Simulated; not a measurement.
# Bands of 1T-PtSe₂ bilayer along high-symmetry lines

1T-PtSe₂ bilayer; a = 3.708 Å in the plane. The bands below were calculated with the PBE functional (a plane-wave cutoff of 420 eV and 12 × 12 × 1 k-points). Zero is the top of the valence band.

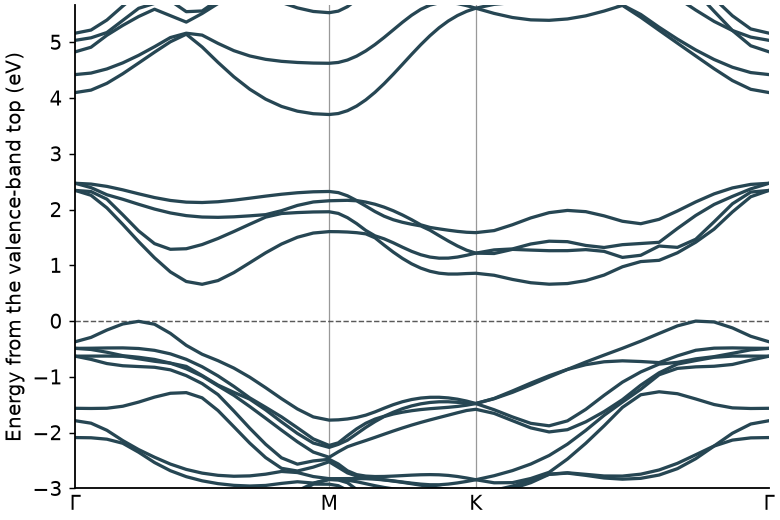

## Exercises

1. Where on the path does the valence band peak?
2. Where is the bottom of the conduction band?
3. Is the gap on this path direct, and how large is it?

## Answers

1. Between Γ and K (about 25 % of the way from Γ). Another maximum, between Γ and M (about 25 % of the way from Γ), lies only 5 meV lower.
2. Between Γ and M (about 50 % of the way from Γ). Another minimum, between K and Γ (about 25 % of the way from K), lies only 2 meV higher.
3. Indirect, 0.66 eV; the smallest vertical gap is 1.10 eV.

Spin–orbit coupling is left out.

Run time: 39 s on 4 threads of Arm Neoverse V1, shared host (SCF, bands and DOS, PBE-D3(BJ), PtSe2, 6 atoms, k-mesh 12×12×1, cutoff 420 eV).
